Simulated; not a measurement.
# From LDA to G0W0: WSSe/WSSe (multilayer of trigonal-prismatic sheets), part 2 of 3

Aim: the quasiparticle gap of WSSe/WSSe (multilayer of trigonal-prismatic sheets), starting from LDA.

LDA, then G0W0 on it, plane waves, PAW. Known limits of the many-body steps: not at the basis limit; coarse mesh for a sheet; no spin-orbit coupling.

So far: The starting structure; Relaxation.

## Step 3: Bands along the symmetry lines

Level of this step: DFT, LDA, plane waves, PAW; PAW set soft_1.

Levels along a band path, at the cheap level, show where the edges lie and whether the meshes to come will hold them.

The cell differs from the one that the last finished run ended in (c 46.300 → 42.100 Å).

input.yaml reads:

```yaml
crystal:
  lattice:
    - [3.1864579694, 0.0, 0.0]
    - [-1.5932289847, 2.7595535496, 0.0]
    - [0.0, 0.0, 42.1]
  atoms:
    - { symbol: W, position: [0.3333333333, 0.6666666667, 0.4279792488] }
    - { symbol: S, position: [0.6666666667, 0.3333333333, 0.4643097238] }
    - { symbol: Se, position: [0.6666666667, 0.3333333333, 0.3876517876] }
    - { symbol: W, position: [0.6666666667, 0.3333333333, 0.576093483] }
    - { symbol: S, position: [0.3333333333, 0.6666666667, 0.6123482124] }
    - { symbol: Se, position: [0.3333333333, 0.6666666667, 0.535689296] }
  periodic: [true, true, false]
kpoints:
  mp_grid: { grid: [9, 9, 1] }
  band_path:
    path:
      - [0, 0, 0]
      - [0.5, 0, 0]
      - [0.3333333333333, 0.3333333333333, 0]
      - [0, 0, 0]
    npoints: 10
hamiltonian:
  xc: lda
  pseudopotentials: { kind: paw, paw: { folder: soft_1 }, xc_functional: pbe }
scf:
  occupations: { method: fermi_dirac, width: 0.02 }
  n_extra_bands: 6
output:
  eigenvalues: true
  forces: true
  stress: true
  write_density: true
  write_potential: true
  elf: true
  volumetric_format: npy
```

Started as:

```sh
$ dft run input.yaml --threads 3 --pin off --max-ram 92160MiB --backend cuda --events-out ev --progress --plain --runs-dir out --devices 1 --max-vram 13GiB
```

Numbers of over 12 decimals in the logs are rounded to 6 here.

Log:

```text
[...]
GPUs: using 1 of 1 available (devices: 1).
[...]
GPU FFT provider: cuFFT
GPU libraries: cuBLAS 13.8.2, cuFFT 12.4.0, cuSOLVER 12.3.4
Crystal: 6 atoms, lattice volume = 370.194 Å³
Basis set: ecut = 420 eV, 7281 PW (Γ)
Bands: 42, of which v1, the nominal top of the filled ones, is band 36 counted from 1 (35 counted from 0)
Symmetry: 6 space group operations
[...]
k-points: 12 of 81 (time reversal used)
[...]
GPU buffer pool allocated for 165888 grid points (all kernels)
[...]
SCF iter   1: F=—  HF=-32772.269064 eV  |F-HF|=—  |Δ(HF+E_count)|=         —  Δρ=2.13e-2  dr2=3.02e0  ethr=3.10e-3  ⟨swp⟩=14.7  Hψ=3297  notcnv=0
[...]
SCF iter  12: F=-32771.400274 eV  HF=-32771.400274 eV  |F-HF|=2.69e-8  |Δ(HF+E_count)|=   6.74e-9  Δρ=1.77e-6  dr2=4.45e-8  ethr=1.22e-10  ⟨swp⟩=14.3  Hψ=5146  notcnv=0
SCF 1 converged in 12 iterations: F = -32771.400274 eV  dr2 = 4.45e-8
[...]
NSCF: frozen V_eff on 31 k-points
WARN: The output density's exchange-correlation potential varies sharply where the density is thin. Do not read a vacuum level from v_tot or v_xc, or from such a field of the output density. On a cell that repeats whose density bears no net charge and no dipole along the vacuum's axis use v_es (v_loc + v_h of the components); under efield.dipole_correction with no amplitude use v_es + v_field, which holds any externa [...]
SCF converged after 12 iterations
Free energy (F): -32771.400274 eV
[...]
Internal energy: -32771.400274 eV  (E = F + TS)
E sigma→0 (E₀):  -32771.400274 eV
Fermi energy:    -4.712074 eV
[...]
--- Forces (eV/Å), atoms counted from 1 ---
  atom   1  W      0.00000000     0.00000000    -0.00066138
  atom   2  S      0.00000000    -0.00000000     0.00089555
  atom   3  Se    -0.00000000    -0.00000000    -0.00005043
  atom   4  W     -0.00000000    -0.00000000    -0.00071425
  atom   5  S     -0.00000000    -0.00000000     0.00072574
  atom   6  Se     0.00000000     0.00000000    -0.00030803
  max |Σ_I F_I| component: 1.13e-4 eV/Å
--- 2D stress c σ (N/m, compression-positive) ---
       -0.005790       0.000000       0.000000
        0.000000      -0.005790       0.000000
        0.000000       0.000000       0.000000
  P = ½ c Tr σ = -0.0058 N/m
--- Band table (eV; the first three rows and the last of 12) ---
  k-point 0: bands = [... 32 lower, -6.5852, -6.5852, -5.9527, -5.2509, -2.9028, -2.9028, -2.5997, -2.5997, ... 2 higher]
  k-point 1: bands = [... 32 lower, -6.8500, -6.6955, -5.9605, -5.4788, -3.2869, -3.0351, -2.8986, -2.5864, ... 2 higher]
  k-point 2: bands = [... 32 lower, -7.0094, -6.9799, -6.5744, -6.0574, -3.8940, -3.2732, -3.2398, -2.6699, ... 2 higher]
  k-point 11: bands = [... 32 lower, -8.2185, -7.7004, -5.9971, -5.3879, -4.1004, -3.4914, -3.0777, -2.1641, ... 2 higher]
```

It took 7.5 s on 1 × NVIDIA H100 80GB HBM3 (shared by 6 runs) with 3 threads of AMD EPYC 7R13 (Zen 3), shared host; peak memory 1.1 GiB.

This step gave:

- filled bands: 36
- gap: 1.039 eV
- valence top at: Γ
- conduction bottom at: k = (0.167, 0.167, 0.000)
- least direct gap: 1.287 eV
- cell height: 42.1 Å
- thickness between outer atoms: 9.460 Å
- ionisation potential (top face): 5.906 eV
- electron affinity (top face): 4.867 eV

The gap is indirect, with the least direct gap 0.25 eV higher.

The electronic bands at the labelled points (eV, zero at the top of the highest nominally filled band):

```csv
point,band 33,band 34,band 35,band 36,band 37,band 38,band 39,band 40
Γ,-1.33,-1.33,-0.70,0.00,2.35,2.35,2.65,2.65
M,-1.67,-1.63,-1.03,-1.00,2.12,2.37,2.73,3.03
K,-2.97,-2.45,-0.75,-0.14,1.15,1.76,2.17,3.09
Γ,-1.33,-1.33,-0.70,0.00,2.35,2.35,2.65,2.65
```

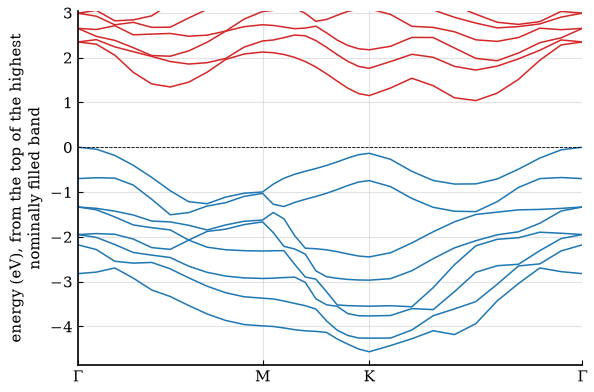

Electronic bands along the path; lines of filled and empty bands in two colours.

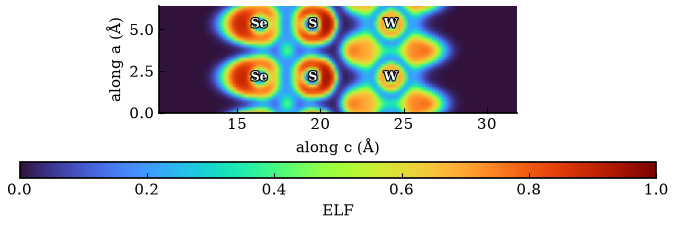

ELF in the ca plane at fractional y = 0.333, with atoms of S and Se and W within 0.2 Å of it. It is the smooth field of the valence electrons, not physical close to the nuclei. The far vacuum is left out of the map.

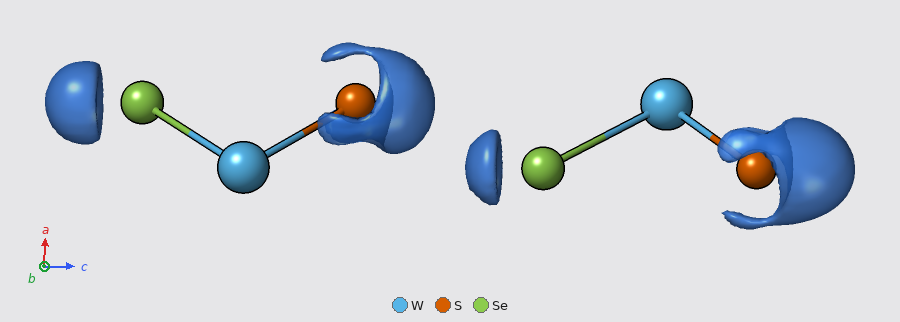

Surface of ELF = 0.85.

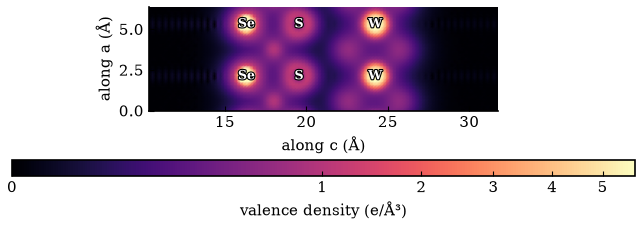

Valence density in the ca plane at fractional y = 0.333, with atoms of S and Se and W within 0.2 Å of it. It is the smooth field of the valence electrons, not physical close to the nuclei. The colour scale is stretched toward low values. The far vacuum is left out of the map.

## Step 4: The quasiparticle correction

Now the one-shot GW correction: screening in the RPA, then the self-energy of the levels asked for. This step takes PAW set soft_1 files.

This step: G0W0 on LDA, plane waves, PAW; PAW set soft_1.

input.yaml, the sections that differ from step 3:

```yaml
kpoints:
  mp_grid: { grid: [9, 9, 1] }
scf:
  occupations: { method: fixed }
  convergence: { dr2_threshold: 1.0e-10 }
gw:
  n_empty_bands: 492
  ecut_chi: 70.0
  qp_bands: [v2, c2]
  qp_kpoints: band_edges
  screening: { model: contour_deformation }
# crystal, hamiltonian: as in step 3
# output: removed
```

Log:

```text
GPUs: using 1 of 1 available (devices: 1).
[...]
GPU FFT provider: cuFFT
GPU libraries: cuBLAS 13.8.2, cuFFT 12.4.0, cuSOLVER 12.3.4
Crystal: 6 atoms, lattice volume = 370.194 Å³
Basis set: ecut = 420 eV, 7281 PW (Γ)
Bands: 44, of which v1, the nominal top of the filled ones, is band 36 counted from 1 (35 counted from 0)
Symmetry: 6 space group operations
[...]
k-points: 12 of 81 (time reversal used)
[...]
GPU buffer pool allocated for 165888 grid points (all kernels)
[...]
SCF iter   1: F=—  HF=-32772.266808 eV  |F-HF|=—  |Δ(HF+E_count)|=         —  Δρ=2.13e-2  dr2=3.01e0  ethr=3.10e-3  ⟨swp⟩=7.1  Hψ=2648  notcnv=0  defer=64
[...]
SCF iter  18: F=-32771.400274 eV  HF=-32771.400274 eV  |F-HF|=3.64e-11  |Δ(HF+E_count)|=  1.31e-10  Δρ=4.07e-8  dr2=1.97e-11  ethr=1.00e-12  ⟨swp⟩=18.7  Hψ=2702  notcnv=0
SCF 1 converged in 18 iterations: F = -32771.400274 eV  dr2 = 1.97e-11
[...]
the band table was solved once the SCF had ended and its energy, with any forces and stress, was formed, with the checks that follow a solve (3035 applications of the Hamiltonian). They found nothing against the state; the energy, forces and stress were not computed again (output.eigenvalues in the input reference)
[...]
G₀W₀ screening: q 1/12
[... further progress lines ...]
[...]
SCF converged after 18 iterations
Free energy (F): -32771.400274 eV
[...]
Internal energy: -32771.400274 eV  (E = F + TS)
E sigma→0 (E₀):  -32771.400274 eV
Fermi energy:    -5.250675 eV
[...]
--- Band table (eV; the first three rows and the last of 12) ---
  k-point 0: bands = [... 32 lower, -6.5849, -6.5849, -5.9524, -5.2507, -2.9025, -2.9025, -2.5993 (-2.5993°), -2.5993 (-2.5993°), ... 4 higher]
  k-point 1: bands = [... 32 lower, -6.8498, -6.6952, -5.9602, -5.4786, -3.2866, -3.0348, -2.8983, -2.5861, ... 4 higher]
  k-point 2: bands = [... 32 lower, -7.0091, -6.9796, -6.5741, -6.0572, -3.8936, -3.2729, -3.2395, -2.6696, ... 4 higher]
  k-point 11: bands = [... 32 lower, -8.2182, -7.7002, -5.9967, -5.3876, -4.1001, -3.4912, -3.0774, -2.1639, ... 4 higher]
  ° read free of the cell's end (the report's vacuum.weakly_bound_levels)
--- G₀W₀: contour deformation, 7 samples at zero and on the imaginary axis and 2 off it, 81 q-points, 492 empty bands' worth ---
  eigenvalues of the whole cell's RPA ε∞ on this k-mesh (on a slab, of 1 + 4πα/V) = 1.2507, 5.0604, 5.0604; static W/v taken at q = 0 is 0.369260
  bands read: the sum over 528 bands ends inside a degenerate multiplet in 1 slot, whose members it reads at an even weight; the widest, k=0: bands 528 to 529 (counted from 1) at 1/2 each
  gw.qp_kpoints: band_edges: 11 of 12 stored k-points solved, in 1 pass; an edge of the gap read off the rows below is read off those points alone
    valence top: of the k-points left out ik 8 came nearest to being solved in a further pass, in band 36 (counted from 1, as in the quasiparticle table): it holds the edge there only if its correction is more favourable than any solved in that band by at least 0.547 eV; those differ by 0.238 eV
    conduction bottom: of the k-points left out ik 8 came nearest to being solved in a further pass, in band 37 (counted from 1, as in the quasiparticle table): it holds the edge there only if its correction is more favourable than any solved in that band by at least 0.841 eV; those differ by 0.188 eV
    ik  band        ε_KS         Σx   Σc(E_QP)       V_xc       Z   E_QP_lin       E_QP  E_QP is
     0    35     -5.9524   -18.1979     1.1257   -17.1044  0.7457    -5.9201    -5.9201  root
     0    36     -5.2507   -18.9253     0.7038   -18.3711  0.7493    -5.1014    -5.1011  root
     0    37     -2.9025   -13.8675    -3.9806   -18.6677  0.7456    -2.0656    -2.0830  root
     0    38     -2.9025   -13.8675    -3.9806   -18.6677  0.7456    -2.0656    -2.0830  root
     1    35     -5.9602   -18.5981     1.2792   -17.3411  0.7479    -5.9380    -5.9380  root
     1    36     -5.4786   -18.9265     0.8548   -18.2052  0.7465    -5.3454    -5.3451  root
     1    37     -3.2866   -13.3199    -3.7199   -17.8298  0.7519    -2.4800    -2.4966  root
     1    38     -3.0348   -13.8925    -4.0155   -18.7339  0.7486    -2.1919    -2.2088  root
     2    35     -6.5741   -18.8187     1.4255   -17.4291  0.7445    -6.5382    -6.5382  root
     2    36     -6.0572   -18.8922     1.2556   -17.7161  0.7385    -5.9778    -5.9776  root
     2    37     -3.8936   -13.0691    -3.6069   -17.4191  0.7566    -3.1387    -3.1507  root
     2    38     -3.2729   -14.4554    -3.7935   -19.0381  0.7423    -2.4667    -2.4837  root
     3    35     -6.5743   -19.3717     1.8118   -17.5560  0.7466    -6.5781    -6.5781  root
     3    36     -6.5526   -18.5835     1.4815   -17.1405  0.7336    -6.5142    -6.5141  root
     3    37     -3.6601   -13.5383    -3.8899   -18.1970  0.7498    -2.8768    -2.8913  root
     3    38     -3.3844   -15.3949    -4.0459   -20.2918  0.7398    -2.5136    -2.5334  root
     4    35     -6.3634   -18.1212     1.4907   -16.5912  0.7433    -6.4028    -6.4028  root
     4    36     -6.2852   -18.8481     1.8211   -16.9721  0.7526    -6.3402    -6.3401  root
     4    37     -3.1807   -16.5162    -4.4270   -21.8592  0.7318    -2.2390    -2.2647  root
     4    38     -3.0452   -14.0853    -4.3389   -19.2236  0.7361    -2.2257    -2.2459  root
     5    35     -6.2530   -18.9131     1.4330   -17.5023  0.7494    -6.2308    -6.2308  root
     5    36     -5.8221   -18.9956     1.1879   -17.8934  0.7408    -5.7366    -5.7364  root
     5    37     -3.8532   -13.1702    -3.5426   -17.4648  0.7566    -3.0890    -3.1012  root
     5    38     -3.3421   -13.7167    -3.8631   -18.4120  0.7569    -2.4945    -2.5099  root
     6    35     -6.7239   -19.2607     1.5028   -17.8118  0.7432    -6.6702    -6.6701  root
     6    36     -6.1320   -19.3076     1.3871   -18.0010  0.7398    -6.0516    -6.0515  root
     6    37     -4.1221   -13.2963    -3.5165   -17.5477  0.7573    -3.3764    -3.3873  root
     6    38     -3.4354   -13.6541    -3.7307   -18.1695  0.7550    -2.6372    -2.6508  root
     7    35     -6.6391   -18.8975     1.3068   -17.6539  0.7469    -6.5760    -6.5759  root
     7    36     -6.0315   -18.8609     1.2936   -17.6316  0.7456    -5.9673    -5.9672  root
     7    37     -3.6813   -14.0596    -3.8393   -18.6778  0.7496    -2.8879    -2.9023  root
     7    38     -3.0215   -14.4132    -4.0196   -19.2466  0.7451    -2.1906    -2.2077  root
     9    35     -6.6318   -19.1494     1.1900   -18.0752  0.7435    -6.5161    -6.5159  root
     9    36     -6.0326   -19.0881     1.1575   -18.0518  0.7423    -5.9117    -5.9114  root
     9    37     -3.9791   -13.4857    -3.5502   -17.7637  0.7563    -3.2403    -3.2513  root
     9    38     -3.3098   -13.5437    -3.7740   -18.0932  0.7552    -2.5206    -2.5344  root
    10    35     -6.3239   -18.6004     0.8068   -17.9307  0.7480    -6.1872    -6.1869  root
    10    36     -5.7114   -18.6009     0.7856   -17.9591  0.7479    -5.5678    -5.5675  root
    10    37     -3.6713   -15.4613    -3.8111   -20.0920  0.7440    -2.8353    -2.8517  root
    10    38     -3.1097   -14.7920    -3.8505   -19.4541  0.7473    -2.2823    -2.2981  root
    11    35     -5.9967   -18.5786     0.4978   -18.2555  0.7505    -5.8225    -5.8221  root
    11    36     -5.3876   -18.5652     0.4714   -18.2769  0.7507    -5.2049    -5.2045  root
    11    37     -4.1001   -15.7714    -3.6162   -20.2311  0.7491    -3.2418    -3.2566  root
    11    38     -3.4912   -15.7644    -3.6199   -20.2332  0.7484    -2.6275    -2.6423  root
```

The job ended after 76 s (1 × NVIDIA H100 80GB HBM3 (shared by 6 runs) with 3 threads; peak memory 2.6 GiB; 2.2 min of CPU time).

This step gave:

| Item | Value |
| --- | --- |
| bands summed | 528 |
| plane waves in the screening matrix | 489 |
| q-points in the mesh | 81 |
| G0W0 gap on the mesh | 1.714 eV |
| k of the valence top | 0, 0, 0 |
| k of the conduction bottom | 0.1111, 0.2222, 0 |
| starting gap on the mesh | 1.129 eV |
| Z at the valence top | 0.7493 |
| Z at the conduction bottom | 0.7573 |
| least direct G0W0 gap on the computed points | 1.948 eV |

The gap on the mesh goes from 1.13 eV to 1.71 eV, a correction of +0.59 eV. Between the two edge states, bare exchange in place of the xc potential would open the gap by 4.81 eV, and correlation takes back 4.22 eV. The start differs from the 1.04 eV found before because this mesh misses an edge.

Limits: finite bands, cutoff and mesh; coarse mesh for a sheet; no spin-orbit coupling. v1 is the top filled band, c1 the lowest empty one. The levels before and after the correction (eV, zero at the valence-band top of each column):

```csv
,conduction bottom,valence top
Kohn-Sham,1.13,0.00
G0W0,1.71,0.00
```

```csv
,level,occupation,energy (eV)
Kohn-Sham,Γ v2,2,-0.702
Kohn-Sham,Γ v1,2,0.000
Kohn-Sham,Γ c1-c2,0,2.348
Kohn-Sham,(0.111 0.222 0) v2,2,-1.473
Kohn-Sham,(0.111 0.222 0) v1,2,-0.881
Kohn-Sham,(0.111 0.222 0) c1,0,1.129
Kohn-Sham,(0.111 0.222 0) c2,0,1.815
G0W0,Γ v2,2,-0.819
G0W0,Γ v1,2,0.000
G0W0,Γ c1-c2,0,3.018
G0W0,(0.111 0.222 0) v2,2,-1.569
G0W0,(0.111 0.222 0) v1,2,-0.950
G0W0,(0.111 0.222 0) c1,0,1.714
G0W0,(0.111 0.222 0) c2,0,2.450
```

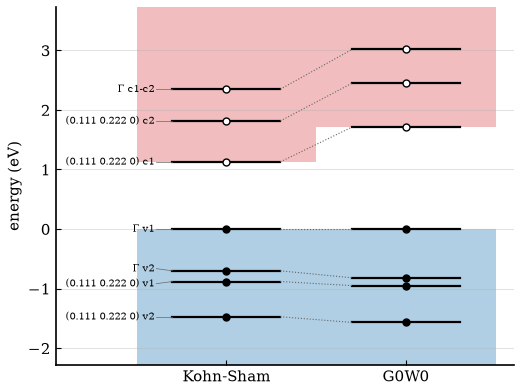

Levels before and after the correction. Shaded: valence and conduction bands. Filled marks are occupied levels, open marks empty ones.

How the two edges are built up, in eV (the quasiparticle level is the starting level plus Σx plus Σc less Vxc):

```csv
run,edge,start,Σx,Σc,Vxc,Z,QP
G0W0,valence top,-5.25,-18.93,0.70,-18.37,0.75,-5.10
G0W0,conduction bottom,-4.12,-13.30,-3.52,-17.55,0.76,-3.39
```

The mesh misses an edge: the LDA gap is 1.13 eV on it and 1.04 eV over path and its own mesh together. Taking the shift of +0.59 eV as rigid gives 1.62 eV for the zone.

[end of part 2 of 3]

[Paths, hosts, dates, memory and timing lines, banners, echoed tables and standing remarks are left out of the program output.]

[Logs are printed without paths, hosts, clocks, repeated set-up lines and the standing remarks that a program may print on its own settings, such as how far it seeks lower states.]

[Runs of the session that timed out or met a known fault of the program may be left out.]

[Cells called generated may have been cut or substituted from an entry of the Crystallography Open Database or the Materials Project.]

[Hosts, paths, dates, database ids (printed as entryN), source tags and the programs' standing remarks are cut or masked in the printed files.]
